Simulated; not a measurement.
**Hf started on a Mg site in 1T monolayer MgCl2, 48 atoms**

How does the host give way around this defect, and what happens to the levels at the gap? The levels of theory are PBEsol and HSE06.

All numbers are computed with an electronic-structure code (PAW, plane waves).

## 1. Starting point

48 atoms (15 Mg, 1 Hf, 32 Cl); a = 14.469 Å, b = 14.469 Å, c = 18.000 Å, α = 90.00°, β = 90.00°, γ = 120.00°. All atoms were shaken off their sites by about 0.02 Å along each axis. Defect site 1: (0.500, 0.500, 0.500).

The runs, in order: (2) PBEsol relaxation at the Γ point alone, on 1 × NVIDIA H100 80GB HBM3 with 2 threads of AMD EPYC 7R13; (3) HSE06 single point at the Γ point alone, on 1 × NVIDIA H100 80GB HBM3 with 2 threads of AMD EPYC 7R13.

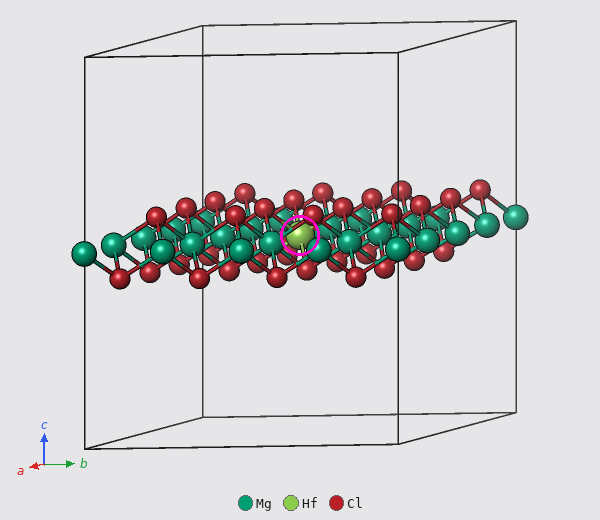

The starting cell, seen slightly off an axis (magnesium teal, hafnium green, chlorine red). Rings mark the defect. Atoms on faces are repeated.

## 2. Relaxation of the positions (PBEsol)

in.yaml

```yaml
crystal:
  lattice:
    - [14.468512, 0.000000, 0.000000]
    - [-7.234256, 12.530100, 0.000000]
    - [0.000000, 0.000000, 18.000000]
  atoms:
    - { symbol: Mg, position: [0.998761, 0.998236, 0.498195] }
    - { symbol: Mg, position: [0.997692, 0.248009, 0.501019] }
    - { symbol: Mg, position: [0.999227, 0.499439, 0.499756] }
    - { symbol: Mg, position: [0.999056, 0.746948, 0.499173] }
    - { symbol: Mg, position: [0.251867, 0.001622, 0.498961] }
    - { symbol: Mg, position: [0.248439, 0.247481, 0.499116] }
    - { symbol: Mg, position: [0.248607, 0.497640, 0.499569] }
    - { symbol: Mg, position: [0.250592, 0.750566, 0.500051] }
    - { symbol: Mg, position: [0.499883, 0.000063, 0.498285] }
    - { symbol: Mg, position: [0.499185, 0.251629, 0.499067] }
    - { symbol: Mg, position: [0.499948, 0.751406, 0.500775] }
    - { symbol: Mg, position: [0.751119, 0.999105, 0.500026] }
    - { symbol: Mg, position: [0.749753, 0.249687, 0.499068] }
    - { symbol: Mg, position: [0.750216, 0.501525, 0.499553] }
    - { symbol: Mg, position: [0.753864, 0.751761, 0.499846] }
    - { symbol: Hf, position: [0.498347, 0.498197, 0.499178] }
    - { symbol: Cl, position: [0.082568, 0.165723, 0.575868] }
    - { symbol: Cl, position: [0.085195, 0.415229, 0.574395] }
    - { symbol: Cl, position: [0.080801, 0.664988, 0.576287] }
    - { symbol: Cl, position: [0.086020, 0.917384, 0.576295] }
    - { symbol: Cl, position: [0.331590, 0.164452, 0.575557] }
    - { symbol: Cl, position: [0.332782, 0.416300, 0.576292] }
    - { symbol: Cl, position: [0.331337, 0.664871, 0.576634] }
    - { symbol: Cl, position: [0.331350, 0.915635, 0.574638] }
    - { symbol: Cl, position: [0.581685, 0.166590, 0.579388] }
    - { symbol: Cl, position: [0.581839, 0.416011, 0.575179] }
    - { symbol: Cl, position: [0.584106, 0.667511, 0.574156] }
    - { symbol: Cl, position: [0.585590, 0.914704, 0.577017] }
    - { symbol: Cl, position: [0.832872, 0.166099, 0.576503] }
    - { symbol: Cl, position: [0.833157, 0.418295, 0.577078] }
    - { symbol: Cl, position: [0.832628, 0.666031, 0.575108] }
    - { symbol: Cl, position: [0.833207, 0.916920, 0.575421] }
    - { symbol: Cl, position: [0.165960, 0.081477, 0.425740] }
    - { symbol: Cl, position: [0.166270, 0.332546, 0.424383] }
    - { symbol: Cl, position: [0.164982, 0.583933, 0.423633] }
    - { symbol: Cl, position: [0.170262, 0.832841, 0.427214] }
    - { symbol: Cl, position: [0.417507, 0.082673, 0.422845] }
    - { symbol: Cl, position: [0.415002, 0.331560, 0.424504] }
    - { symbol: Cl, position: [0.417454, 0.585275, 0.423860] }
    - { symbol: Cl, position: [0.418048, 0.832276, 0.424296] }
    - { symbol: Cl, position: [0.668120, 0.083761, 0.423025] }
    - { symbol: Cl, position: [0.666376, 0.335731, 0.424398] }
    - { symbol: Cl, position: [0.667374, 0.583547, 0.422993] }
    - { symbol: Cl, position: [0.663942, 0.829890, 0.424579] }
    - { symbol: Cl, position: [0.914175, 0.080390, 0.426763] }
    - { symbol: Cl, position: [0.920832, 0.336474, 0.424977] }
    - { symbol: Cl, position: [0.914400, 0.581378, 0.424241] }
    - { symbol: Cl, position: [0.917692, 0.834105, 0.422098] }
kpoints:
  mp_grid: { grid: [1, 1, 1] }
hamiltonian:
  xc: pbesol
scf:
  occupations: { method: fermi_dirac, width: 0.01 }
relax:
  f_tol: 0.03
  max_steps: 80
  escape_saddle: false
  adjacent_minimum: "off"
output:
  forces: true
  eigenvalues: true
  populations: true
```

The run is started by

```bash
$ dft run in.yaml --threads 2 --pin off --max-ram 30400MiB --runs-dir r --events-out ev --progress --plain --backend cuda --devices 0, --max-vram 18GiB
```

What it wrote, cut to the lines that bear on the results:

```text
Pseudopotentials: kind: paw
Functional definition: PBEsol
[...]
Crystal: 48 atoms, lattice volume = 3263.254 Å³
Basis set: ecut = 420 eV, 63781 PW (Γ), exchange–correlation on 200×200×250 points (8 copies of the dense FFT grid, shifted against one another)
Bands: 248, of which v1, the nominal top of the filled ones, is band 200 counted from 1 (199 counted from 0)
Symmetry: 1 space group operations
Space group: P1 (ITA 1), of the structure as read, at distance tolerance 1.5e-4 Å
k-points: 1
[...]
SCF iter   1: F=—  HF=-78310.973265 eV  |F-HF|=—  |Δ(HF+E_count)|=         —  Δρ=5.04e-3  dr2=2.01e0  ethr=1.77e-3  ⟨swp⟩=9.0  Hψ=1202  notcnv=0  defer=21
[...]
SCF iter  20: F=—  HF=-78310.438177 eV  |F-HF|=—  |Δ(HF+E_count)|=   4.60e-5  Δρ=1.25e-4  dr2=4.96e-4  ethr=4.58e-7  ⟨swp⟩=2.0  Hψ=215  notcnv=0  defer=41
[... from here the SCF cycle lines were not kept, up to the last twenty ...]
relax step   1: F+E_penalty+E_count = -78310.43849678 eV  Δ(F+E_penalty+E_count) = +0.000e0 eV  max|allowed force component| = 4.094e-1 eV/Å  Δτ_max = 0.0000 Å  (30 SCF iters, dr2 threshold 2.25e-5 eV, accepted)
[...]
relax step   3: F+E_penalty+E_count = -78310.64587420 eV  Δ(F+E_penalty+E_count) = -3.608e-2 eV  max|allowed force component| = 7.017e-2 eV/Å  Δτ_max = 0.0286 Å  (32 SCF iters, dr2 threshold 1.79e-6 eV, accepted)
[...]
    - { symbol: Cl, position: [0.4142997404463068, 0.3286359479265706, 0.4231779849009931] }
    - { symbol: Cl, position: [0.41457527422595697, 0.585058224553529, 0.42312149288251166] }
[... 3 atoms left out ...]
    - { symbol: Cl, position: [0.6706258064989321, 0.5852000182074956, 0.42305042400243964] }
[... 5 atoms left out; the next input holds them all, rounded ...]
--- Löwdin populations: 48 sites ---
  site symbol       q [e]
     0     Mg      8.5139
     1     Mg      8.5132
     2     Mg      8.5139
     3     Mg      8.5132
     4     Mg      8.5132
     5     Mg      8.5221
     6     Mg      8.5214
     7     Mg      8.5132
     8     Mg      8.5139
     9     Mg      8.5219
    10     Mg      8.5219
    11     Mg      8.5132
    12     Mg      8.5132
    13     Mg      8.5214
    14     Mg      8.5220
    15     Hf     25.6377
    16     Cl      7.6569
    17     Cl      7.6569
    18     Cl      7.6583
    19     Cl      7.6584
    20     Cl      7.6565
    21     Cl      7.4528
    22     Cl      7.6565
    23     Cl      7.6583
    24     Cl      7.6568
    25     Cl      7.4526
    26     Cl      7.4531
    27     Cl      7.6568
    28     Cl      7.6576
    29     Cl      7.6569
    30     Cl      7.6565
    31     Cl      7.6568
    32     Cl      7.6568
    33     Cl      7.6565
    34     Cl      7.6569
    35     Cl      7.6576
    36     Cl      7.6568
    37     Cl      7.4532
    38     Cl      7.4527
    39     Cl      7.6568
    40     Cl      7.6583
    41     Cl      7.6565
    42     Cl      7.4527
    43     Cl      7.6565
    44     Cl      7.6583
    45     Cl      7.6583
    46     Cl      7.6568
    47     Cl      7.6569
  spilling = 0.007018 (of n_electrons = 400.000000)
```

It took 18 s on 1 × NVIDIA H100 80GB HBM3 with 2 threads of AMD EPYC 7R13, shared host; peak host memory 1.8 GiB.

The walk:

```csv
accepted step,energy change (eV),largest force component (eV/Å),SCF cycles
1,0.000,0.409,30
2,-0.171,0.169,26
3,-0.207,0.070,32
4,-0.215,0.007,28
```

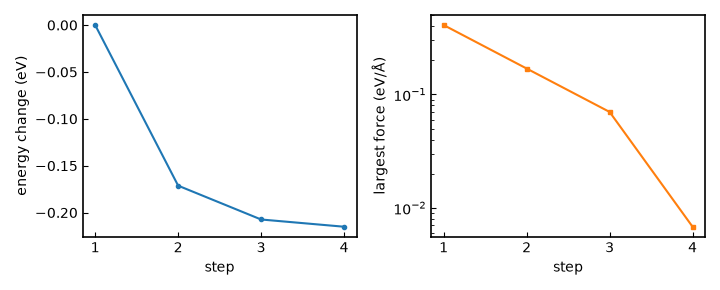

Energy and largest force component along the relaxation.

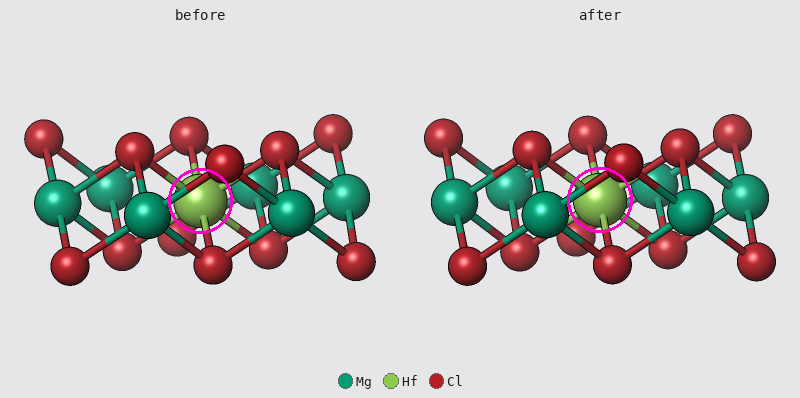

The atoms within about 4 Å of the defect, before and after. The placed atom is ringed.

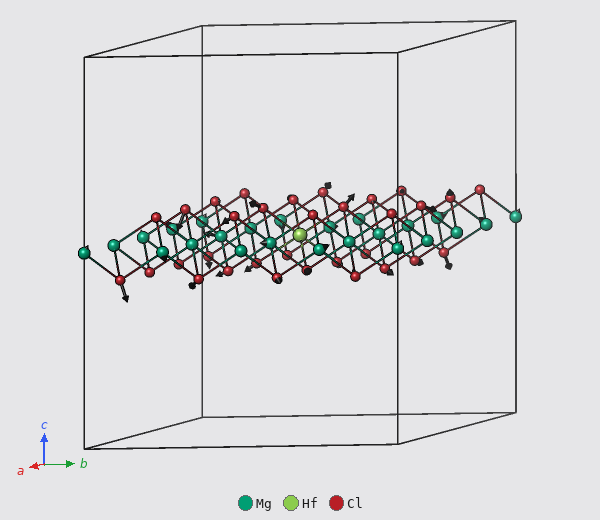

The relaxed cell; black arrows show the larger shifts of the atoms, drawn 15 times longer.

The shell about the placed atom Hf16 (Å):

```csv
atom,before (Å),after (Å),own shift (Å)
Cl26,2.486,2.547,0.072
Cl39,2.504,2.547,0.042
Cl22,2.496,2.548,0.047
Cl43,2.523,2.548,0.041
Cl27,2.514,2.548,0.059
Cl38,2.483,2.548,0.045
Mg14,3.620,3.638,0.039
Mg7,3.609,3.638,0.029
```

Some levels are filled in part, so no gap can be read from this run.

(Part 1 of 2 ends here.)
